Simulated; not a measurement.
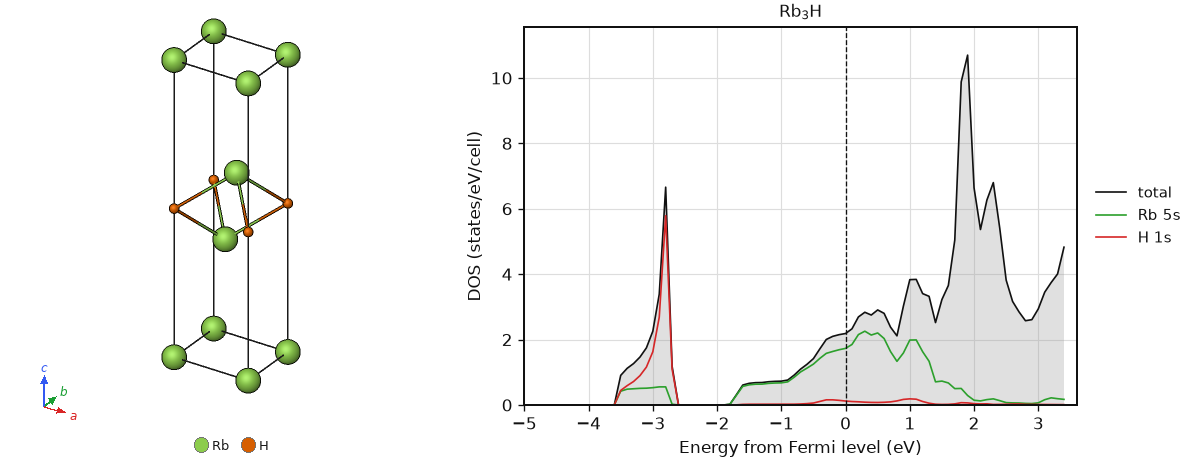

Density of states, beside the structure. Energies are counted from the Fermi level. The partial curves are projected on Löwdin-orthogonalised atomic shells; they sum to less than the total at higher energies, where shells without a projector contribute.

The material is Rb₃H, space group P-3m1 (No. 164), 4 atoms in the cell; a = 4.59 Å, b = 4.59 Å, c = 12.25 Å, α = 90.00°, β = 90.00°, γ = 120.00°.

Method: DFT PBE, scalar-relativistic, plane waves, PAW, no spin polarisation, 12×12×4 k mesh.

Q: What is the density of states at the Fermi level?

A: It is a metal. The density of states at the Fermi level is about 2.3 per eV and cell (mean within 0.25 eV), or 0.57 per atom.

Q: What carries the states at the Fermi level?

A: By projected weight, the states within 0.3 eV of the Fermi level are Rb 5s almost alone.

The structure is an invented one, so it need not be a known or stable phase.

Timing: the PBE single point behind this (4 atoms in its input) took 2.3 min on one thread of Arm Neoverse N1, with a peak memory of 0.69 GiB. The host was shared, so the time is rough. The program was a development build.
